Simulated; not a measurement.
# Simulated STM of Pd(111)-(√3×√3)R30°-P, fcc site

Aim: Tersoff-Hamann images and vacuum spectra of Pd(111)-(√3×√3)R30°-P, fcc site.

Main program and level: unnamed code; plane-wave DFT, PBE-D3(BJ), built-in PAW, in the first sound run; inputs show where later runs differ.

## Step 1: Starting point

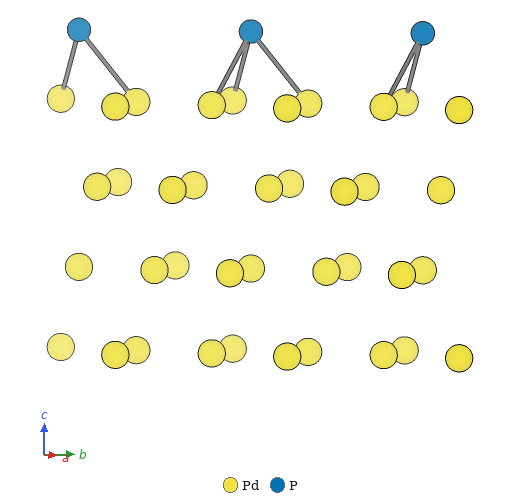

The cell as given, from the side, with the c axis up (palladium yellow, phosphorus blue). 1×2×1 cells are drawn. Bonds to atoms that aren't drawn are left out. Some periodic images of atoms are drawn too.

The cell holds 13 atoms: 12 Pd and 1 P. Its edges and angles: a = 4.764 Å, b = 4.764 Å, c = 25.680 Å, α = 90.0°, β = 90.0°, γ = 60.0°. Vacuum lies along c.

## Step 2: Relaxation

The structure is relaxed first, because levels and dipoles at a surface follow the positions of the outer atoms.

File input.yaml:

```yaml
crystal:
  lattice:
    - [4.7642575497, 0.0, 0.0]
    - [2.3821287749, 4.1259680682, 0.0]
    - [0.0, 0.0, 25.6797505889]
  atoms:
    - { symbol: Pd, position: [0.0, 0.0, 0.3310000995] }
    - { symbol: Pd, position: [0.33333333, 0.33333333, 0.3310000995] }
    - { symbol: Pd, position: [0.66666667, 0.66666667, 0.3310000995] }
    - { symbol: Pd, position: [0.0, 0.66666667, 0.4184578238] }
    - { symbol: Pd, position: [0.33333333, 0.0, 0.4184578238] }
    - { symbol: Pd, position: [0.66666667, 0.33333333, 0.4184578238] }
    - { symbol: Pd, position: [0.0, 0.33333333, 0.5059155481] }
    - { symbol: Pd, position: [0.33333333, 0.66666667, 0.5059155481] }
    - { symbol: Pd, position: [0.66666667, 0.0, 0.5059155481] }
    - { symbol: Pd, position: [0.0, 0.0, 0.5933732724] }
    - { symbol: Pd, position: [0.33333333, 0.33333333, 0.5933732724] }
    - { symbol: Pd, position: [0.66666667, 0.66666667, 0.5933732724] }
    - { symbol: P, position: [0.3333333333, 1.0, 0.6689999005] }
kpoints:
  mp_grid: { grid: [7, 7, 1] }
hamiltonian:
  xc: pbe
  dispersion: d3bj
scf:
  occupations: { method: fermi_dirac, width: 0.1 }
  convergence: { dr2_threshold: 1.0e-08 }
efield:
  axis: 3
  dipole_correction: true
  ramp_position: 0.97
  ramp_width: 0.06
relax:
  f_tol: 0.015
  max_steps: 90
  constraints: [{ sites: [0, 1, 2, 3, 4, 5] }]
output:
  write_potential: true
  write_density: true
  volumetric_format: npy
```

Started as:

```
> dft run input.yaml --threads 4 --pin off --max-ram 12288MiB --backend cpu --events-out ev --progress --plain --runs-dir out
```

Numbers of over 12 decimals in the logs are rounded to 6 here.

The program printed:

```text
Engine: dft, x86_64-unknown-linux-gnu
Pseudopotentials: kind: paw
Pseudopotential: Pd, paw, valence charge 18, recommended cutoff 420 eV (normal), Pd.paw
Pseudopotential: P, paw, valence charge 5, recommended cutoff 420 eV (normal), P.paw
Functional definition: PBE
  parameter kappa = 0.804
  parameter beta = 0.066725
  exchange = pbe_x(kappa = kappa, mu = beta*pi^2/3)
  correlation = pbe_c(beta = beta)
Crystal: 13 atoms, lattice volume = 504.791 Å³
Basis set: ecut = 420 eV, 9811 PW (Γ), exchange–correlation on 64×64×360 points (8 copies of the dense FFT grid, shifted against one another)
Bands: 133, of which v1, the nominal top of the filled ones, is band 111 counted from 1 (110 counted from 0)
Symmetry: 6 space group operations
Space group: P31m (ITA 157), of the structure as read, at distance tolerance 8.0e-5 Å
k-points: 8 of 49 (time reversal used)
Non-local potential: Pd, projectors of the file, l = 0: 2, l = 1: 2, l = 2: 2, l = 3: 1
Non-local potential: P, projectors of the file, l = 0: 2, l = 1: 2, l = 2: 2
PAW form: soft (Blöchl's): semilocal exchange-correlation on the pseudo side does not see the compensation charge
PAW one-centre angular grid: Pd, 590 points (default); XC on 64 Gauss nodes
PAW one-centre angular grid: P, 110 points (default); XC on 64 Gauss nodes
Initial density: superposition of atomic densities (neutral atoms: chi_scale 0, normalization atom), corrected by the library's trained network
Initial wavefunctions: pseudopotential atomic-orbital guess
Functional: x = pbe(κ = 0.804, μ = 0.219515), c = pbe(β = 0.066725)
SCF iter   1: F=—  HF=-84434.131630 eV  |F-HF|=—  |Δ(HF+E_count)|=         —  Δρ=8.05e-3  dr2=2.55e0  ethr=1.77e-3  p=0.018 e·Å  D=6.58e-3 V/Å  ΔV_dip=-0.17 eV  dr2_dipole=1.59e-1  V_vac-E_F(+/−)=4.76/4.93 eV  ⟨swp⟩=7.6  Hψ=4619  notcnv=0  defer=49
efield: sawtooth ramp at fractional position 0.9700 (set: `efield.ramp_position`, or a place that a band, a saddle search or an elastic batch's reference lends), width 0.0600; the density the first Hamiltonian is built on has a dipole p = 0.018 e·Å; the dipole correction subtracts the counter field D = 6.58e-3 V/Å, which shifts the + side's vacuum level by -0.17 eV against the − side's; the planar-averaged density in the ramp window peaks in size at 2.4e-5 e/Å³
preconditioner: auto → LDOS  [metal: Δε(μ)=0.064 eV  Ē_g=6.862 eV  σ=0.100 eV  W_gap=0.16  n_scr=108 (ndim 8)  ℏωp=18.5 eV  f_vac=0.569  D(μ)=21.03/eV (n_scr^D=178)  β→1.0]
SCF iter   2: F=—  HF=-84434.098389 eV  |F-HF|=—  |Δ(HF+E_count)|=   3.32e-2  Δρ=4.97e-3  dr2=2.29e-1  ethr=1.15e-3  p=0.018 e·Å  D=6.28e-3 V/Å  ΔV_dip=-0.16 eV  dr2_dipole=4.69e-2  V_vac-E_F(+/−)=5.05/5.21 eV  ⟨swp⟩=2.4  Hψ=1293  notcnv=0  defer=78
SCF iter   3: F=—  HF=-84434.079001 eV  |F-HF|=—  |Δ(HF+E_count)|=   1.94e-2  Δρ=1.84e-3  dr2=1.14e-1  ethr=1.04e-4  p=0.014 e·Å  D=5.02e-3 V/Å  ΔV_dip=-0.13 eV  dr2_dipole=2.28e-3  V_vac-E_F(+/−)=5.01/5.14 eV  ⟨swp⟩=2.0  Hψ=1558  notcnv=0  defer=78
SCF iter   4: F=—  HF=-84434.074988 eV  |F-HF|=—  |Δ(HF+E_count)|=   4.01e-3  Δρ=1.30e-3  dr2=2.79e-2  ethr=5.18e-5  p=0.019 e·Å  D=6.86e-3 V/Å  ΔV_dip=-0.18 eV  dr2_dipole=5.32e-4  V_vac-E_F(+/−)=5.01/5.19 eV  ⟨swp⟩=2.0  Hψ=1256  notcnv=0  defer=78
SCF iter   5: F=—  HF=-84434.074245 eV  |F-HF|=—  |Δ(HF+E_count)|=   7.44e-4  Δρ=4.25e-4  dr2=2.65e-3  ethr=1.26e-5  p=0.019 e·Å  D=6.95e-3 V/Å  ΔV_dip=-0.18 eV  dr2_dipole=2.70e-4  V_vac-E_F(+/−)=5.02/5.20 eV  ⟨swp⟩=1.6  Hψ=1112  notcnv=0  defer=78
SCF iter   6: F=—  HF=-84434.074176 eV  |F-HF|=—  |Δ(HF+E_count)|=   6.90e-5  Δρ=1.94e-4  dr2=4.54e-4  ethr=1.20e-6  p=0.020 e·Å  D=7.10e-3 V/Å  ΔV_dip=-0.18 eV  dr2_dipole=1.03e-5  V_vac-E_F(+/−)=5.02/5.20 eV  ⟨swp⟩=1.9  Hψ=1411  notcnv=0  defer=78
SCF iter   7: F=—  HF=-84434.074181 eV  |F-HF|=—  |Δ(HF+E_count)|=   4.92e-6  Δρ=8.76e-5  dr2=1.13e-4  ethr=2.06e-7  p=0.020 e·Å  D=7.12e-3 V/Å  ΔV_dip=-0.18 eV  dr2_dipole=3.59e-6  V_vac-E_F(+/−)=5.02/5.20 eV  ⟨swp⟩=1.5  Hψ=1110  notcnv=0  defer=78
SCF iter   8: F=—  HF=-84434.074170 eV  |F-HF|=—  |Δ(HF+E_count)|=   1.11e-5  Δρ=3.47e-5  dr2=1.64e-5  ethr=5.10e-8  p=0.020 e·Å  D=7.11e-3 V/Å  ΔV_dip=-0.18 eV  dr2_dipole=1.07e-6  V_vac-E_F(+/−)=5.02/5.20 eV  ⟨swp⟩=1.8  Hψ=1186  notcnv=0  defer=78
SCF iter   9: F=—  HF=-84434.074579 eV  |F-HF|=—  |Δ(HF+E_count)|=   4.09e-4  Δρ=9.71e-6  dr2=1.52e-6  ethr=7.41e-9  p=0.020 e·Å  D=7.09e-3 V/Å  ΔV_dip=-0.18 eV  dr2_dipole=1.81e-7  V_vac-E_F(+/−)=5.02/5.20 eV  ⟨swp⟩=2.0  Hψ=1508  notcnv=0  defer=77
SCF iter  10: F=—  HF=-84434.074579 eV  |F-HF|=—  |Δ(HF+E_count)|=   1.75e-7  Δρ=3.70e-6  dr2=2.48e-7  ethr=6.87e-10  p=0.020 e·Å  D=7.10e-3 V/Å  ΔV_dip=-0.18 eV  dr2_dipole=3.35e-8  V_vac-E_F(+/−)=5.02/5.20 eV  ⟨swp⟩=2.1  Hψ=1517  notcnv=0  defer=77
SCF iter  11: F=—  HF=-84434.074579 eV  |F-HF|=—  |Δ(HF+E_count)|=   1.26e-7  Δρ=2.02e-6  dr2=4.01e-8  ethr=1.12e-10  p=0.020 e·Å  D=7.10e-3 V/Å  ΔV_dip=-0.18 eV  dr2_dipole=4.07e-10  V_vac-E_F(+/−)=5.02/5.20 eV  ⟨swp⟩=2.0  Hψ=1404  notcnv=0  defer=77
SCF iter  12: F=—  HF=-84434.074579 eV  |F-HF|=—  |Δ(HF+E_count)|=   1.71e-8  Δρ=1.37e-6  dr2=1.68e-8  ethr=4.52e-12  p=0.020 e·Å  D=7.10e-3 V/Å  ΔV_dip=-0.18 eV  dr2_dipole=1.97e-12  V_vac-E_F(+/−)=5.02/5.20 eV  ⟨swp⟩=9.0  Hψ=6717  notcnv=0
SCF iter  13: F=-84434.074579 eV  HF=-84434.074579 eV  |F-HF|=5.65e-9  |Δ(HF+E_count)|=   2.21e-8  Δρ=7.46e-7  dr2=5.73e-9  ethr=4.52e-12  p=0.020 e·Å  D=7.10e-3 V/Å  ΔV_dip=-0.18 eV  dr2_dipole=3.81e-10  V_vac-E_F(+/−)=5.02/5.20 eV  ⟨swp⟩=8.0  Hψ=6251  notcnv=0
SCF 1 converged in 13 iterations: F = -84434.074579 eV  dr2 = 5.73e-9
  greatest PAW one-centre occupation: 0.999 electrons in one spin orbital (limit 2), on the Pd atom at site 2 (counted from 0), in its partial waves of l = 0
relax step   1: F+E_penalty+E_count = -84434.07457893 eV  Δ(F+E_penalty+E_count) = +0.000e0 eV  max|allowed force component| = 3.633e0 eV/Å  Δτ_max = 0.0000 Å  (13 SCF iters, accepted)
Initial density: handed on by an earlier stage of this run
Initial wavefunctions: those handed on with the density
iter 1 solved again at ethr=1.09e-4 eV; its pass at ethr=3.10e-3 eV (dr2=2.41e-1 eV) is discarded
SCF iter   1: F=—  HF=-84434.839793 eV  |F-HF|=—  |Δ(HF+E_count)|=         —  Δρ=5.36e-3  dr2=1.68e-1  ethr=1.09e-4  p=0.020 e·Å  D=7.10e-3 V/Å  ΔV_dip=-0.18 eV  dr2_dipole=1.26e-2  V_vac-E_F(+/−)=5.03/5.21 eV  ⟨swp⟩=2.0  Hψ=4186  notcnv=0  defer=61
[...]
relax step   4: F+E_penalty+E_count = -84434.96243132 eV  Δ(F+E_penalty+E_count) = -1.702e-2 eV  max|allowed force component| = 5.516e-2 eV/Å  Δτ_max = 0.0599 Å  (11 SCF iters, accepted)
SCF iter   1: F=—  HF=-84434.963719 eV  |F-HF|=—  |Δ(HF+E_count)|=         —  Δρ=7.55e-4  dr2=2.47e-3  ethr=6.43e-6  p=0.022 e·Å  D=7.88e-3 V/Å  ΔV_dip=-0.20 eV  dr2_dipole=1.43e-6  V_vac-E_F(+/−)=5.00/5.20 eV  ⟨swp⟩=3.2  Hψ=2739  notcnv=0  defer=79
efield: sawtooth ramp at fractional position 0.9700 (set: `efield.ramp_position`, or a place that a band, a saddle search or an elastic batch's reference lends), width 0.0600; the density the first Hamiltonian is built on has a dipole p = 0.022 e·Å; the dipole correction subtracts the counter field D = 7.88e-3 V/Å, which shifts the + side's vacuum level by -0.20 eV against the − side's; the planar-averaged density in the ramp window peaks in size at 4.0e-6 e/Å³
preconditioner: auto → LDOS  [metal: Δε(μ)=0.037 eV  Ē_g=7.150 eV  σ=0.100 eV  W_gap=0.09  n_scr=108 (ndim 8)  ℏωp=18.5 eV  f_vac=0.575  D(μ)=19.35/eV (n_scr^D=122)  β→1.0]
SCF iter   2: F=—  HF=-84434.964099 eV  |F-HF|=—  |Δ(HF+E_count)|=   3.79e-4  Δρ=5.72e-4  dr2=4.81e-3  ethr=1.12e-6  p=0.021 e·Å  D=7.61e-3 V/Å  ΔV_dip=-0.20 eV  dr2_dipole=2.41e-4  V_vac-E_F(+/−)=5.01/5.20 eV  ⟨swp⟩=3.0  Hψ=2161  notcnv=0  defer=79
SCF iter   3: F=—  HF=-84434.963151 eV  |F-HF|=—  |Δ(HF+E_count)|=   9.48e-4  Δρ=9.69e-5  dr2=8.44e-5  ethr=1.12e-6  p=0.022 e·Å  D=7.88e-3 V/Å  ΔV_dip=-0.20 eV  dr2_dipole=1.59e-5  V_vac-E_F(+/−)=5.00/5.20 eV  ⟨swp⟩=2.1  Hψ=1788  notcnv=0  defer=79
SCF iter   4: F=—  HF=-84434.963123 eV  |F-HF|=—  |Δ(HF+E_count)|=   2.79e-5  Δρ=5.48e-5  dr2=2.43e-5  ethr=3.82e-8  p=0.022 e·Å  D=7.91e-3 V/Å  ΔV_dip=-0.20 eV  dr2_dipole=2.29e-7  V_vac-E_F(+/−)=5.00/5.20 eV  ⟨swp⟩=3.0  Hψ=2018  notcnv=0  defer=79
SCF iter   5: F=—  HF=-84434.963106 eV  |F-HF|=—  |Δ(HF+E_count)|=   1.62e-5  Δρ=1.85e-5  dr2=2.97e-6  ethr=1.10e-8  p=0.022 e·Å  D=7.91e-3 V/Å  ΔV_dip=-0.20 eV  dr2_dipole=5.33e-7  V_vac-E_F(+/−)=5.00/5.20 eV  ⟨swp⟩=2.1  Hψ=1465  notcnv=0  defer=79
SCF iter   6: F=—  HF=-84434.963470 eV  |F-HF|=—  |Δ(HF+E_count)|=   3.64e-4  Δρ=5.87e-6  dr2=8.27e-7  ethr=1.34e-9  p=0.022 e·Å  D=7.91e-3 V/Å  ΔV_dip=-0.20 eV  dr2_dipole=1.42e-7  V_vac-E_F(+/−)=5.00/5.20 eV  ⟨swp⟩=2.0  Hψ=1489  notcnv=0  defer=79
SCF iter   7: F=—  HF=-84434.963470 eV  |F-HF|=—  |Δ(HF+E_count)|=   8.70e-8  Δρ=3.20e-6  dr2=1.13e-7  ethr=3.74e-10  p=0.022 e·Å  D=7.92e-3 V/Å  ΔV_dip=-0.20 eV  dr2_dipole=2.07e-9  V_vac-E_F(+/−)=5.00/5.20 eV  ⟨swp⟩=2.0  Hψ=1429  notcnv=0  defer=79
SCF iter   8: F=—  HF=-84434.963471 eV  |F-HF|=—  |Δ(HF+E_count)|=   4.70e-8  Δρ=1.55e-6  dr2=2.50e-8  ethr=5.10e-11  p=0.022 e·Å  D=7.91e-3 V/Å  ΔV_dip=-0.20 eV  dr2_dipole=7.01e-11  V_vac-E_F(+/−)=5.00/5.20 eV  ⟨swp⟩=2.0  Hψ=1417  notcnv=0  defer=79
SCF iter   9: F=-84434.963471 eV  HF=-84434.963471 eV  |F-HF|=1.18e-8  |Δ(HF+E_count)|=   2.28e-8  Δρ=9.50e-7  dr2=8.74e-9  ethr=4.52e-12  p=0.022 e·Å  D=7.91e-3 V/Å  ΔV_dip=-0.20 eV  dr2_dipole=2.50e-11  V_vac-E_F(+/−)=5.00/5.20 eV  ⟨swp⟩=8.5  Hψ=6377  notcnv=0
SCF 5 converged in 9 iterations: F = -84434.963471 eV  dr2 = 8.74e-9
relax step   5: F+E_penalty+E_count = -84434.96347054 eV  Δ(F+E_penalty+E_count) = -1.039e-3 eV  max|allowed force component| = 6.196e-3 eV/Å  Δτ_max = 0.0110 Å  (9 SCF iters, accepted)
NSCF: frozen V_eff on 8 k-points
the band table was solved once a step of the walk had ended and its energy, with any forces and stress, was formed, with the checks that follow a solve (5649 applications of the Hamiltonian). They found nothing against the state; the energy, forces and stress were not computed again (output.eigenvalues in the input reference)
WARN: The output density's exchange-correlation potential varies sharply where the density is thin. Do not read a vacuum level from v_tot or v_xc, or from such a field of the output density. On a cell that repeats whose density bears no net charge and no dipole along the vacuum's axis use v_es (v_loc + v_h of the components); under efield.dipole_correction with no amplitude use v_es + v_field, which holds any externa [...]
SCF converged after 9 iterations
Free energy (F): -84434.963471 eV
Harris-Foulkes:  -84434.963471 eV  (|F-HF|=1.18e-8)
Internal energy: -84434.334184 eV  (E = F + TS)
E sigma→0 (E₀):  -84434.648827 eV
Entropy (-TS):   -0.629286 eV (-48.407 meV/atom)
Fermi energy:    4.119911 eV
Dipole field:    D = 0.007911 V/Å  (p = 0.022068 e·Å, saw-weighted, corrected)
Work function:   Φ+ = 4.9995 eV   Φ− = 5.2026 eV
Levels:          The Fermi level and band energies are counted from a zero that moves with the ramp; work functions are not
--- Per-component energies (eV) ---
  E_band       = -5030.930624
  E_kinetic    = 6237.300124
  E_local      = -420353.611792  (includes V_loc(G=0)·N_el)
  E_nonlocal   = 2640.701212
  E_hartree    = 206502.271796
  E_xc         = -2083.470141
  E_vxc        = -2597.108604  (∫ρ·V_xc dr)
  E_paw        = -45574.159632  (= ΣΔE_a)
  E_vpaw       = -3964.204588  (= ΣTr[D̂ρ^β])
  E_aug_tail   = 0.002669  (compensation charges beyond the density's cutoff)
  E_efield     = 0.000087  (sawtooth field / dipole correction)
  E_vefield    = 1.457613  (∫n·V_field dr)
  E_ewald      = 168203.122999
  E_disp       = -6.491506  (pairwise vdW)
  E_smearing   = -0.629286  (= −TS)
  E_closure    = -0.000000  (closes the sum)
  Σ components = -84434.963471   (vs F -84434.963471, Δ=0.00e0)
--- Forces (eV/Å), atoms counted from 1 ---
  atom   1  Pd     0.04110852    -0.00000000    -0.16193564
  atom   2  Pd    -0.02055426    -0.03560102    -0.16193564
  atom   3  Pd    -0.02055426     0.03560102    -0.16193564
  atom   4  Pd     0.00000000     0.00000000     0.23294105
  atom   5  Pd     0.00000000    -0.00000000     0.01311244
  atom   6  Pd     0.00000000     0.00000000     0.23294105
  atom   7  Pd    -0.00042488     0.00073591     0.00137323
  atom   8  Pd    -0.00042488    -0.00073591     0.00137323
  atom   9  Pd     0.00084976    -0.00000000     0.00137323
  atom  10  Pd     0.00008326    -0.00000000    -0.00116763
  atom  11  Pd    -0.00004163    -0.00007210    -0.00116763
  atom  12  Pd    -0.00004163     0.00007210    -0.00116763
  atom  13  P     -0.00000000     0.00000000     0.00619633
  max |Σ_I F_I| component: 7.90e-7 eV/Å
--- Band table (eV; the first three rows and the last of 8) ---
  k-point 0: bands = [... 107 lower, 3.7351, 3.8628, 3.8708, 3.9505, 3.9505, 4.5179, 5.2389, 5.2389, ... 18 higher]
  k-point 1: bands = [... 107 lower, 3.7817, 3.8485, 3.9566, 4.0016, 4.0932, 4.6609, 5.2593, 5.3150, ... 18 higher]
  k-point 2: bands = [... 107 lower, 3.8719, 3.9274, 4.0455, 4.1698, 4.2163, 4.7416, 5.1910, 5.5885, ... 18 higher]
  k-point 7: bands = [... 107 lower, 3.6810, 3.9000, 3.9045, 4.0076, 4.0325, 4.0546, 4.2834, 4.3713, ... 18 higher]
--- Relaxed structure (5 steps of the walk, 5 accepted, 0 SCFs on fresh bases) ---
  F+E_penalty+E_count = -84434.96347054 eV   max|allowed force component| = 6.196e-3 eV/Å
  atoms:
    - { symbol: Pd, position: [1.6666666309170166e-9, 0.0, 0.3310000995] }
    - { symbol: Pd, position: [0.333333, 0.333333, 0.3310000995] }
    - { symbol: Pd, position: [0.666667, 0.666667, 0.3310000995] }
    - { symbol: Pd, position: [0.0, 0.666667, 0.4184578238] }
    - { symbol: Pd, position: [0.333333, 0.0, 0.4184578238] }
    - { symbol: Pd, position: [0.666667, 0.333333, 0.4184578238] }
    - { symbol: Pd, position: [0.00016504, 0.333168, 0.506555] }
    - { symbol: Pd, position: [0.333333, 0.666832, 0.506555] }
    - { symbol: Pd, position: [0.666502, 2.4963817001863544e-19, 0.506555] }
    - { symbol: Pd, position: [-0.00539077, 1.4431144987101642e-18, 0.596684] }
    - { symbol: Pd, position: [0.333333, 0.338724, 0.596684] }
    - { symbol: Pd, position: [0.672057, 0.661276, 0.596684] }
    - { symbol: P, position: [0.333333, 1.000000, 0.655983] }
```

Elapsed: 71 s, on 4 threads of Intel Xeon Platinum 8259CL at 2.50GHz (Skylake/Cascade Lake), shared host; peak memory 1.7 GiB.

Step by step:

| step | energy less that of the first step (eV) | largest force component (eV/Å) |
| --- | --- | --- |
| 1 | 0.0000 | 3.6332 |
| 2 | -0.7480 | 1.7928 |
| 3 | -0.8708 | 0.6741 |
| 4 | -0.8879 | 0.0552 |
| 5 | -0.8889 | 0.0062 |

The run keeps the 6 symmetry operations that it works with, so distortions that break them were not tested.

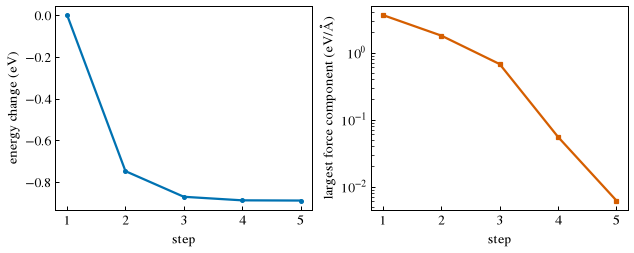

Energy and largest force along the relaxation.

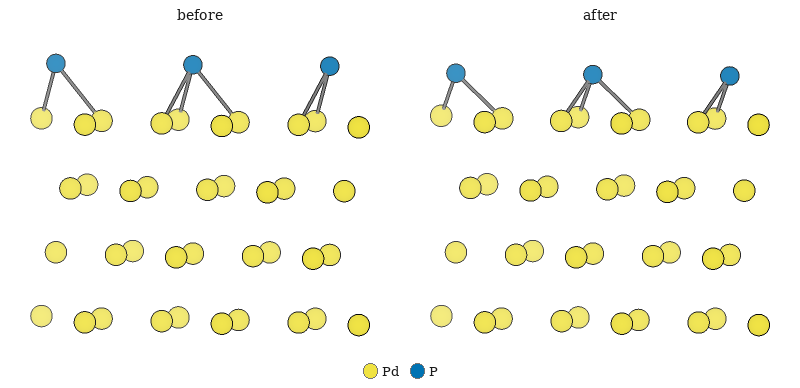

The structure before and after the relaxation, drawn at the same scale. Bonds to atoms that aren't drawn are left out.

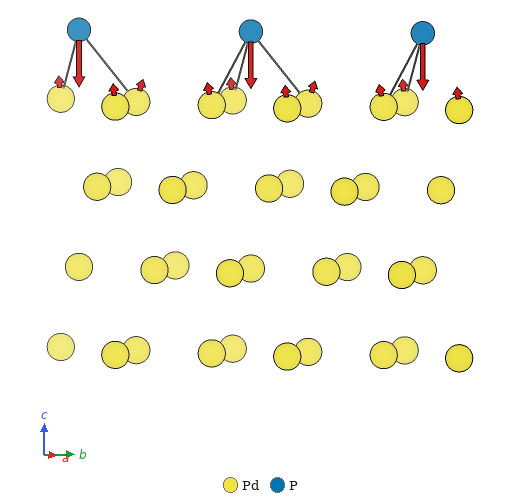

Displacements in the relaxation, exaggerated; the longest in the cell stands for 0.33 Å. Bonds to atoms that aren't drawn are left out. 1×2×1 cells are drawn. Some periodic images of atoms are drawn too.

The atoms that moved most (Å):

| atom | dx | dy | dz | length |
| --- | --- | --- | --- | --- |
| P13 | 0.000 | 0.000 | -0.334 | 0.334 |
| Pd11 | 0.013 | 0.022 | 0.085 | 0.089 |
| Pd12 | 0.013 | -0.022 | 0.085 | 0.089 |
| Pd10 | -0.026 | 0.000 | 0.085 | 0.089 |
| Pd9 | -0.001 | 0.000 | 0.016 | 0.016 |
| Pd7 | 0.000 | -0.001 | 0.016 | 0.016 |
| Pd8 | 0.000 | 0.001 | 0.016 | 0.016 |

This step gave:

```yaml
energy_at_zero_smearing: -84434.6488 eV
work_function_upper_face: 4.999 eV
work_function_lower_face: 5.203 eV
dipole_along_the_normal: 0.02207 e·Å
step_between_the_vacuum_levels: -0.2031 eV
```

The relaxation took 5 steps and lowered the energy by 0.89 eV; the largest force on the free atoms ends at 0.0062 eV/Å.

The work function of the upper face is 5.00 eV.

(Part 1 of 3 ends here.)

[Logs are printed without paths, hosts, clocks, repeated set-up lines and the standing remarks that a program may print on its own settings, such as how far it seeks lower states.]

[Hosts, paths, dates, database ids (printed as entryN), source tags and the programs' standing remarks are cut or masked in the printed files.]
